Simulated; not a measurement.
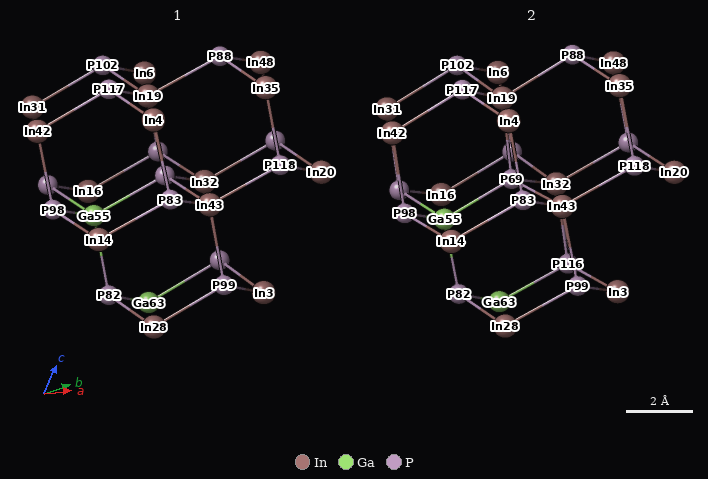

Two geometries of solid In$_{52}$Ga$_{12}$P$_{64}$ (a generated structure, set up in P1), drawn at one scale. One is the start of a relaxation, the other its converged end. A ball-and-stick model of the atoms within 5.0 Å of the atom that moves most (axes of the cell of the calculation (origin shifted)), seen from a free direction.

These are results of DFT, PBEsol, PAW, plane waves, not measurements. (plane-wave cutoff 420 eV; k-point mesh 1 × 1 × 1; mesh shifted by (0.5, 0.5, 0.5); no spin polarisation; cell relaxed at fixed shape; force threshold 0.03 eV/Å; at most 80 steps)

**Which one is relaxed?**

Structure 2 is the relaxed one. The atom that moves furthest relative to the cell is a P atom (0.26 Å along [−1 −1 −1]). By element the largest moves are P 0.26 Å, Ga 0.16 Å, In 0.13 Å. Cell: a = b = c 16.389 → 16.396 Å (0.0 %). Volume +0.1 %. Some distances before and after: Ga–P 2.545 → 2.406 Å, Ga–P 2.517 → 2.398 Å, Ga–P 2.527 → 2.418 Å, Ga–P 2.487 → 2.384 Å. Among the angles between lasting bonds that change: P–In–P 107.4° → 115.6°, In–P–Ga 107.7° → 114.6°, In–P–In 110.2° → 104.9°. The space group stays P1 (No. 1). The energy falls by 3.609 eV per cell of the calculation in 5 geometry steps. The largest force component goes from 1.3 to 0.0054 eV/Å. The pressure goes from 0.66 to 0.00 GPa.

Run time: the run behind this (128 atoms in its input) took 9.6 s of wall time on one NVIDIA GB200 GPU, with 8 threads of Arm Neoverse V2. Launch command: `dft run in.yaml --threads 8 --pin off --max-ram 118750MiB --runs-dir r --events-out ev --progress --plain --backend cuda --devices 0, --max-vram 170GiB`. The host was shared, and the program was a development build.
